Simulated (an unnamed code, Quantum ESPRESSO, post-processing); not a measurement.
# honeycomb GaP, layer by layer, part 5 of 8

What does each added layer of honeycomb GaP bring in screening, and what does it do to the gap?

Quantum ESPRESSO 7.5; plane-wave DFT, LDA, GBRV ultrasoft pseudopotentials; geometry by the unnamed code with PAW datasets.

So far. Step 7 (Bands along a path, 1 layer: no field): Along this path the valence top lies at K and the conduction bottom at Γ. Step 13 (Potential by pp.x, 2 layers): The slope in the vacuum is 0.100 eV/Å for an applied 0.10 V/Å, as it should be.

### 14. Bands along a path, 2 layers: no field

File n2.f0.bands.in:

```
&control
  prefix = 'n2.f0.bands'
  outdir = './out'
  pseudo_dir = './pseudo'
  calculation = 'bands'
  tefield = .true.
  dipfield = .true.
/
&system
  ibrav = 0
  nat = 4
  ntyp = 2
  ecutwfc = 40
  ecutrho = 200
  occupations = 'smearing'
  smearing = 'fd'
  degauss = 0.004
  edir = 3
  emaxpos = 0.97
  eopreg = 0.04
  eamp = 0.0
  nbnd = 28
/
&electrons
  conv_thr = 1e-07
  mixing_beta = 0.4
  electron_maxstep = 120
  mixing_mode = 'local-TF'
/
ATOMIC_SPECIES
  P   30.9738  p_lda_v1.5.uspp.F.UPF
  Ga  69.7230  ga_lda_v1.4.uspp.F.UPF
CELL_PARAMETERS angstrom
  3.87003834685273 0.00000000000000 0.00000000000000
  -1.93501917342637 3.35155152199440 -0.00000000000000
  0.00000000000000 0.00000000000000 21.10000000000000
ATOMIC_POSITIONS crystal
  P   0.666666666667 0.333333333333 0.419095247825
  Ga  0.333333333333 0.666666666667 0.453290890245
  P   0.333333333333 0.666666666667 0.580908449168
  Ga  0.666666666667 0.333333333333 0.546705412763
K_POINTS crystal_b
4
  0.0000000000 0.0000000000 0.0000000000 12
  0.5000000000 0.0000000000 0.0000000000 12
  0.3333333333 0.3333333333 0.0000000000 12
  0.0000000000 0.0000000000 0.0000000000 1
```

Command:

```sh
cp -r out/n2.f0.save out/n2.f0.bands.save
cp out/n2.f0.xml out/n2.f0.bands.xml
OMP_NUM_THREADS=1 mpirun -n 2 pw.x -nk 2 -in n2.f0.bands.in > n2.f0.bands.out
```

The log of the run:

```text
[banner, memory and clock lines left out]
Program PWSCF v.7.5 starts

          URL

     Presently no symmetry can be used with electric field

     Atomic positions and unit cell read from directory:
     ./out/n2.f0.bands.save/

     G-vector sticks info

     bravais-lattice index     =            0
     lattice parameter (alat)  =       7.3133  a.u.
     unit-cell volume          =    1846.8866 (a.u.)^3
     number of atoms/cell      =            4
     number of atomic types    =            2
     number of electrons       =        48.00
     number of Kohn-Sham states=           28
     kinetic-energy cutoff     =      40.0000  Ry
     charge density cutoff     =     200.0000  Ry
     Exchange-correlation=  SLA  PZ   NOGX NOGC
                           (   1   1   0   0   0   0   0)

     celldm(1)=   7.313313  celldm(2)=   0.000000  celldm(3)=   0.000000
     celldm(4)=   0.000000  celldm(5)=   0.000000  celldm(6)=   0.000000

     crystal axes: (cart. coord. in units of alat)
               a(1) = (   1.000000   0.000000   0.000000 )
               a(2) = (  -0.500000   0.866025  -0.000000 )
               a(3) = (   0.000000   0.000000   5.452142 )

     reciprocal axes: (cart. coord. in units 2 pi/alat)
               b(1) = (  1.000000  0.577350 -0.000000 )
               b(2) = (  0.000000  1.154701  0.000000 )
               b(3) = ( -0.000000  0.000000  0.183414 )

     PseudoPot. # 1 for P  read from file:
     ./pseudo/p_lda_v1.5.uspp.F.UPF
     Pseudo is Ultrasoft + core correction, Zval =  5.0
     Generated by new atomic code, or converted to UPF format
     Using radial grid of  903 points,  6 beta functions with:
                l(1) =   0
                l(2) =   0
                l(3) =   1
                l(4) =   1
                l(5) =   2
                l(6) =   2
     Q(r) pseudized with  8 coefficients,  rinner =    1.300   1.300   1.300
                                                       1.300   1.300

     PseudoPot. # 2 for Ga read from file:
     ./pseudo/ga_lda_v1.4.uspp.F.UPF
     Pseudo is Ultrasoft + core correction, Zval = 19.0
     Generated by new atomic code, or converted to UPF format
     Using radial grid of  871 points,  6 beta functions with:
                l(1) =   0
                l(2) =   0
                l(3) =   1
                l(4) =   1
                l(5) =   2
                l(6) =   2
     Q(r) pseudized with  8 coefficients,  rinner =    1.250   1.250   1.250
                                                       1.250   1.250

     atomic species   valence    mass     pseudopotential
     P                 5.00    30.97380     P ( 1.00)
     Ga               19.00    69.72300     Ga( 1.00)

     No symmetry found

   Cartesian axes

     site n.     atom                  positions (alat units)
         1        P      tau(   1) = (   0.5000000   0.2886751   2.2849670  )
         2        Ga     tau(   2) = (  -0.0000000   0.5773503   2.4714065  )
         3        P      tau(   3) = (  -0.0000000   0.5773503   3.1671956  )
         4        Ga     tau(   4) = (   0.5000000   0.2886751   2.9807157  )

     number of k points=    37  Fermi-Dirac smearing, width (Ry)=  0.0040
                       cart. coord. in units 2pi/alat
        k(    1) = (   0.0000000   0.0000000   0.0000000), wk =   0.0540541
        k(    2) = (   0.0416667   0.0240563   0.0000000), wk =   0.0540541
        k(    3) = (   0.0833333   0.0481125   0.0000000), wk =   0.0540541
        k(    4) = (   0.1250000   0.0721688   0.0000000), wk =   0.0540541
        k(    5) = (   0.1666667   0.0962250   0.0000000), wk =   0.0540541
        k(    6) = (   0.2083333   0.1202813   0.0000000), wk =   0.0540541
        k(    7) = (   0.2500000   0.1443376   0.0000000), wk =   0.0540541
        k(    8) = (   0.2916667   0.1683938   0.0000000), wk =   0.0540541
        k(    9) = (   0.3333333   0.1924501   0.0000000), wk =   0.0540541
        k(   10) = (   0.3750000   0.2165064   0.0000000), wk =   0.0540541
        k(   11) = (   0.4166667   0.2405626   0.0000000), wk =   0.0540541
        k(   12) = (   0.4583333   0.2646189   0.0000000), wk =   0.0540541
        k(   13) = (   0.5000000   0.2886751   0.0000000), wk =   0.0540541
        k(   14) = (   0.4861111   0.3127314   0.0000000), wk =   0.0540541
        k(   15) = (   0.4722222   0.3367877   0.0000000), wk =   0.0540541
        k(   16) = (   0.4583333   0.3608439   0.0000000), wk =   0.0540541
        k(   17) = (   0.4444444   0.3849002   0.0000000), wk =   0.0540541
        k(   18) = (   0.4305556   0.4089564   0.0000000), wk =   0.0540541
        k(   19) = (   0.4166667   0.4330127   0.0000000), wk =   0.0540541
        k(   20) = (   0.4027778   0.4570690   0.0000000), wk =   0.0540541
        k(   21) = (   0.3888889   0.4811252   0.0000000), wk =   0.0540541
        k(   22) = (   0.3750000   0.5051815   0.0000000), wk =   0.0540541
        k(   23) = (   0.3611111   0.5292377   0.0000000), wk =   0.0540541
        k(   24) = (   0.3472222   0.5532940   0.0000000), wk =   0.0540541
        k(   25) = (   0.3333333   0.5773503   0.0000000), wk =   0.0540541
        k(   26) = (   0.3055556   0.5292377   0.0000000), wk =   0.0540541
        k(   27) = (   0.2777778   0.4811252   0.0000000), wk =   0.0540541
        k(   28) = (   0.2500000   0.4330127   0.0000000), wk =   0.0540541
        k(   29) = (   0.2222222   0.3849002   0.0000000), wk =   0.0540541
        k(   30) = (   0.1944444   0.3367877   0.0000000), wk =   0.0540541
        k(   31) = (   0.1666667   0.2886751   0.0000000), wk =   0.0540541
        k(   32) = (   0.1388889   0.2405626   0.0000000), wk =   0.0540541
        k(   33) = (   0.1111111   0.1924501   0.0000000), wk =   0.0540541
        k(   34) = (   0.0833333   0.1443376   0.0000000), wk =   0.0540541
        k(   35) = (   0.0555556   0.0962250   0.0000000), wk =   0.0540541
        k(   36) = (   0.0277778   0.0481125   0.0000000), wk =   0.0540541
        k(   37) = (   0.0000000   0.0000000   0.0000000), wk =   0.0540541

     Dense  grid:    88463 G-vectors     FFT dimensions: (  36,  36, 180)

     Smooth grid:    63131 G-vectors     FFT dimensions: (  30,  30, 162)

     The potential is recalculated from file :
     ./out/n2.f0.bands.save/charge-density

     negative rho (up, down):  4.980E-04 0.000E+00

     Adding external electric field

     Computed dipole along edir(3) :
        Dipole               -0.0000 Ry au,         -0.0001 Debye
        Dipole field         -0.0000 Ry au,

        Potential amp.        0.0000 Ry
        Total length         38.2783 bohr

     Starting wfcs are   32 randomized atomic wfcs

[...]
-16.5413 -16.5303 -16.5003 -16.4923 -16.4711 -16.4499 -16.4476 -16.3654
   -12.0773 -11.2490  -8.6142  -7.8015  -4.4426  -4.3322  -3.1578  -2.8296
    -0.7855   0.7868   0.8901   1.9528

          k = 0.4861 0.3127 0.0000 (  7888 PWs)   bands (ev):

   -95.6549 -95.6544 -95.6272 -95.6267 -95.6263 -95.6263 -16.6844 -16.5935
   -16.5418 -16.5297 -16.4999 -16.4927 -16.4713 -16.4497 -16.4475 -16.3657
   -12.0714 -11.2469  -8.6101  -7.8018  -4.4939  -4.3279  -3.1936  -2.8311
    -0.7177   0.7944   0.9343   1.9660

          k = 0.4722 0.3368 0.0000 (  7882 PWs)   bands (ev):

   -95.6549 -95.6544 -95.6272 -95.6267 -95.6263 -95.6262 -16.6827 -16.5948
   -16.5432 -16.5281 -16.4990 -16.4938 -16.4717 -16.4493 -16.4470 -16.3665
   -12.0539 -11.2407  -8.5978  -7.8028  -4.6359  -4.3157  -3.2938  -2.8363
    -0.5265   0.8182   1.0548   2.0108

          k = 0.4583 0.3608 0.0000 (  7900 PWs)   bands (ev):

   -95.6549 -95.6544 -95.6272 -95.6267 -95.6263 -95.6263 -16.6800 -16.5969
   -16.5449 -16.5259 -16.4975 -16.4956 -16.4725 -16.4486 -16.4462 -16.3678
   -12.0250 -11.2312  -8.5778  -7.8054  -4.8415  -4.2982  -3.4389  -2.8461
    -0.2416   0.8609   1.2169   2.1048

          k = 0.4444 0.3849 0.0000 (  7882 PWs)   bands (ev):

   -95.6549 -95.6544 -95.6272 -95.6267 -95.6263 -95.6262 -16.6763 -16.5997
   -16.5468 -16.5234 -16.4979 -16.4955 -16.4736 -16.4478 -16.4452 -16.3696
   -11.9848 -11.2196  -8.5505  -7.8110  -5.0820  -4.2823  -3.6023  -2.8621
     0.0992   0.9314   1.3707   2.2770

          k = 0.4306 0.4090 0.0000 (  7896 PWs)   bands (ev):

   -95.6549 -95.6544 -95.6272 -95.6267 -95.6264 -95.6262 -16.6717 -16.6031
   -16.5488 -16.5207 -16.5005 -16.4933 -16.4751 -16.4468 -16.4439 -16.3717
   -11.9339 -11.2076  -8.5168  -7.8213  -5.3343  -4.2846  -3.7490  -2.8857
     0.4437   1.0564   1.4786   2.5452

          k = 0.4167 0.4330 0.0000 (  7856 PWs)   bands (ev):

   -95.6548 -95.6544 -95.6271 -95.6267 -95.6263 -95.6261 -16.6665 -16.6070
   -16.5507 -16.5178 -16.5032 -16.4910 -16.4769 -16.4458 -16.4424 -16.3740
   -11.8729 -11.1977  -8.4776  -7.8385  -5.5810  -4.3344  -3.8347  -2.9184
     0.7103   1.2909   1.5380   2.8821

          k = 0.4028 0.4571 0.0000 (  7848 PWs)   bands (ev):

   -95.6548 -95.6543 -95.6270 -95.6267 -95.6263 -95.6262 -16.6607 -16.6112
   -16.5527 -16.5149 -16.5057 -16.4888 -16.4790 -16.4447 -16.4409 -16.3765
   -11.8027 -11.1929  -8.4340  -7.8650  -5.8088  -4.4388  -3.8403  -2.9621
     0.8731   1.5621   1.6166   2.7436

          k = 0.3889 0.4811 0.0000 (  7850 PWs)   bands (ev):

   -95.6548 -95.6543 -95.6270 -95.6267 -95.6263 -95.6261 -16.6547 -16.6156
   -16.5545 -16.5125 -16.5074 -16.4873 -16.4810 -16.4436 -16.4395 -16.3789
   -11.7244 -11.1966  -8.3869  -7.9028  -6.0072  -4.5630  -3.7916  -3.0184
     0.9887   1.5605   1.8696   2.7826

          k = 0.3750 0.5052 0.0000 (  7842 PWs)   bands (ev):

   -95.6548 -95.6544 -95.6269 -95.6267 -95.6263 -95.6261 -16.6487 -16.6201
   -16.5561 -16.5121 -16.5065 -16.4874 -16.4820 -16.4425 -16.4384 -16.3810
   -11.6397 -11.2128  -8.3370  -7.9528  -6.1677  -4.6758  -3.7132  -3.0887
     1.0903   1.5380   1.9237   3.0845

          k = 0.3611 0.5292 0.0000 (  7842 PWs)   bands (ev):

   -95.6548 -95.6544 -95.6269 -95.6267 -95.6263 -95.6261 -16.6429 -16.6246
   -16.5574 -16.5130 -16.5036 -16.4896 -16.4816 -16.4413 -16.4378 -16.3827
   -11.5508 -11.2455  -8.2836  -8.0144  -6.2844  -4.7619  -3.6168  -3.1741
     1.1871   1.4966   1.8799   3.5234

          k = 0.3472 0.5533 0.0000 (  7842 PWs)   bands (ev):

   -95.6547 -95.6543 -95.6269 -95.6267 -95.6263 -95.6261 -16.6377 -16.6290
   -16.5583 -16.5138 -16.5001 -16.4928 -16.4810 -16.4401 -16.4378 -16.3837
   -11.4603 -11.2978  -8.2251  -8.0847  -6.3541  -4.8145  -3.5078  -3.2746
     1.2796   1.4380   1.8322   3.9646

          k = 0.3333 0.5774 0.0000 (  7860 PWs)   bands (ev):

   -95.6548 -95.6544 -95.6269 -95.6267 -95.6264 -95.6262 -16.6333 -16.6330
   -16.5587 -16.5141 -16.4965 -16.4964 -16.4807 -16.4388 -16.4388 -16.3841
   -11.3724 -11.3719  -8.1583  -8.1578  -6.3768  -4.8319  -3.3898  -3.3896
     1.3645   1.3647   1.8131   4.2710

          k = 0.3056 0.5292 0.0000 (  7853 PWs)   bands (ev):

   -95.6548 -95.6544 -95.6269 -95.6267 -95.6263 -95.6261 -16.6408 -16.6268
   -16.5573 -16.5131 -16.5042 -16.4887 -16.4818 -16.4434 -16.4357 -16.3828
   -11.5868 -11.2221  -8.2815  -7.9835  -6.2949  -4.7669  -3.6561  -3.1364
     1.1871   1.5050   1.8897   3.8371

          k = 0.2778 0.4811 0.0000 (  7867 PWs)   bands (ev):

   -95.6548 -95.6544 -95.6270 -95.6267 -95.6263 -95.6262 -16.6471 -16.6237
   -16.5535 -16.5121 -16.5106 -16.4849 -16.4807 -16.4512 -16.4319 -16.3798
   -11.8743 -11.1453  -8.3097  -7.7376  -6.0783  -4.5892  -3.9525  -2.8785
     0.9995   1.6453   2.0572   3.3706

          k = 0.2500 0.4330 0.0000 (  7873 PWs)   bands (ev):

   -95.6549 -95.6544 -95.6270 -95.6268 -95.6263 -95.6262 -16.6519 -16.6219
   -16.5488 -16.5196 -16.5075 -16.4900 -16.4726 -16.4612 -16.4271 -16.3763
   -12.2045 -11.1752  -8.1812  -7.4205  -5.7675  -4.3264  -4.2497  -2.6417
     0.8411   1.8215   2.2059   2.9348

          k = 0.2222 0.3849 0.0000 (  7899 PWs)   bands (ev):

   -95.6549 -95.6543 -95.6271 -95.6269 -95.6264 -95.6263 -16.6553 -16.6200
   -16.5447 -16.5266 -16.5044 -16.4972 -16.4719 -16.4650 -16.4213 -16.3732
   -12.5479 -11.3050  -7.8828  -7.0541  -5.3962  -4.5085  -4.0032  -2.4551
     0.7421   2.0083   2.2490   2.5542

          k = 0.1944 0.3368 0.0000 (  7909 PWs)   bands (ev):

   -95.6550 -95.6543 -95.6271 -95.6269 -95.6264 -95.6263 -16.6575 -16.6169
   -16.5422 -16.5332 -16.5066 -16.5012 -16.4813 -16.4583 -16.4146 -16.3708
   -12.8814 -11.4965  -7.4404  -6.6873  -5.0115  -4.6510  -3.6417  -2.3416
     0.7028   2.0941   2.2203   2.2544

          k = 0.1667 0.2887 0.0000 (  7911 PWs)   bands (ev):

   -95.6550 -95.6542 -95.6271 -95.6270 -95.6264 -95.6263 -16.6590 -16.6122
   -16.5415 -16.5400 -16.5180 -16.4981 -16.4878 -16.4534 -16.4069 -16.3691
   -13.1892 -11.7102  -6.8871  -6.4124  -4.7702  -4.4486  -3.2635  -2.3045
     0.6699   1.9889   2.0765   2.2175

          k = 0.1389 0.2406 0.0000 (  7923 PWs)   bands (ev):

   -95.6551 -95.6542 -95.6272 -95.6270 -95.6264 -95.6264 -16.6601 -16.6062
   -16.5483 -16.5427 -16.5290 -16.4951 -16.4913 -16.4508 -16.3983 -16.3682
   -13.4610 -11.9180  -6.3166  -6.2485  -4.4740  -4.0377  -2.8925  -2.3257
     0.5544   1.8847   2.0584   2.1006

          k = 0.1111 0.1925 0.0000 (  7901 PWs)   bands (ev):

   -95.6551 -95.6542 -95.6272 -95.6270 -95.6264 -95.6263 -16.6614 -16.5992
   -16.5580 -16.5450 -16.5377 -16.4926 -16.4924 -16.4504 -16.3894 -16.3679
   -13.6899 -12.1029  -6.3595  -5.5438  -3.9883  -3.6263  -2.5582  -2.3735
     0.3084   1.7908   1.9326   2.1757

          k = 0.0833 0.1443 0.0000 (  7889 PWs)   bands (ev):

   -95.6550 -95.6540 -95.6272 -95.6270 -95.6264 -95.6263 -16.6630 -16.5921
   -16.5672 -16.5477 -16.5442 -16.4918 -16.4907 -16.4516 -16.3811 -16.3678
   -13.8713 -12.2542  -6.4491  -4.7908  -3.4438  -3.2178  -2.4559  -2.2528
    -0.0738   1.5036   1.9430   2.3298

          k = 0.0556 0.0962 0.0000 (  7929 PWs)   bands (ev):

   -95.6551 -95.6541 -95.6273 -95.6271 -95.6265 -95.6264 -16.6648 -16.5859
   -16.5743 -16.5504 -16.5490 -16.4906 -16.4896 -16.4534 -16.3743 -16.3680
   -14.0026 -12.3659  -6.5334  -4.0140  -3.0910  -2.6711  -2.5058  -2.0453
    -0.5931   1.0799   2.0426   2.2058

          k = 0.0278 0.0481 0.0000 (  7961 PWs)   bands (ev):

   -95.6552 -95.6541 -95.6273 -95.6273 -95.6265 -95.6265 -16.6664 -16.5814
   -16.5785 -16.5523 -16.5520 -16.4894 -16.4891 -16.4549 -16.3699 -16.3682
   -14.0819 -12.4341  -6.5901  -3.2734  -2.9137  -2.5416  -2.1264  -1.9170
    -1.1954   0.6279   2.0615   2.2321

          k = 0.0000 0.0000 0.0000 (  7983 PWs)   bands (ev):

   -95.6552 -95.6541 -95.6274 -95.6274 -95.6265 -95.6265 -16.6670 -16.5798
   -16.5798 -16.5530 -16.5530 -16.4890 -16.4890 -16.4554 -16.3683 -16.3683
   -14.1085 -12.4571  -6.6098  -2.8563  -2.8563  -2.5542  -1.8747  -1.8747
    -1.5707   0.4032   2.0413   2.2827

     XML data file, pseudopotentials, collected wavefunctions

```

This step gave:

- dipole along the normal: -2.08e-5 e·Å
- valence top, on the run's zero: -1.875 eV
- conduction bottom, on the run's zero: -1.571 eV
- gap by band count: 0.3040 eV

Band numbers count within the set of bands kept for display. The electronic bands at the labelled points (eV, zero at the highest filled level of the SCF mesh; v1 is the highest filled band, c1 the lowest empty one):

```tsv
point	v4	v3	v2	v1	c1	c2	c3	c4
Γ	-0.98	-0.68	0.00	0.00	0.30	2.28	3.92	4.16
M	-2.57	-2.46	-1.28	-0.95	1.09	2.66	2.76	3.83
K	-4.50	-2.96	-1.52	-1.51	3.24	3.24	3.69	6.15
Γ	-0.98	-0.68	0.00	0.00	0.30	2.28	3.92	4.16
```

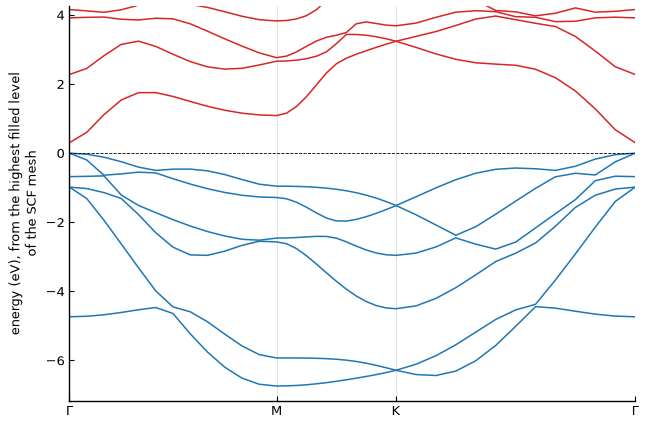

Electronic bands along the path; lines of filled and empty bands in two colours.

Along this path the valence top lies at Γ and the conduction bottom at Γ.

### 15. Polarisability from the dipole between 0 and 0.1 V/A, 2 layers

This step gave:

| Property | Result |
| --- | --- |
| polarisability a cell | 5.906 Å³ |
| sheet polarisability 4πα/A | 5.722 Å |

The change of the potential energy, second field less first by z:

```tsv
z (Å)	change of the potential energy, second field less first (eV)
0	-0.384
2	-0.568
4	-0.368
6	-0.169
8	-0.0172
10	-0.00362
12	0.00529
14	0.0700
16	0.260
18	0.460
20	0.660
```

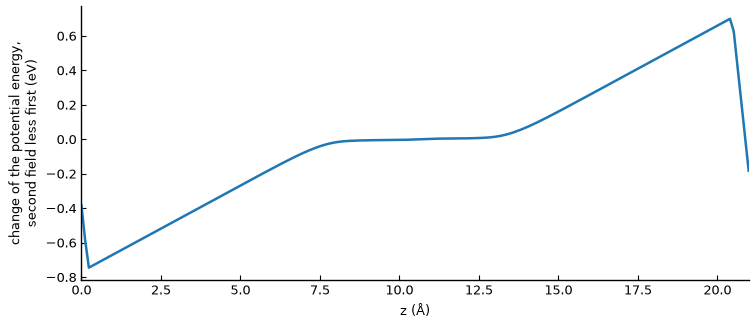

Change of the potential energy, second field less first, plotted against z.

[end of part 5 of 8]

[Logs are printed without paths, hosts, clocks, repeated set-up lines and the standing remarks that a program may print on its own settings, such as how far it seeks lower states.]

[Hosts, paths, dates, database ids (printed as entryN), source tags and the programs' standing remarks are cut or masked in the printed files.]

[Maps of the electrostatic potential energy from the unnamed code leave out the sawtooth potential of an applied field or a dipole correction, so their vacuum need not be flat; planar profiles and work functions include it.]
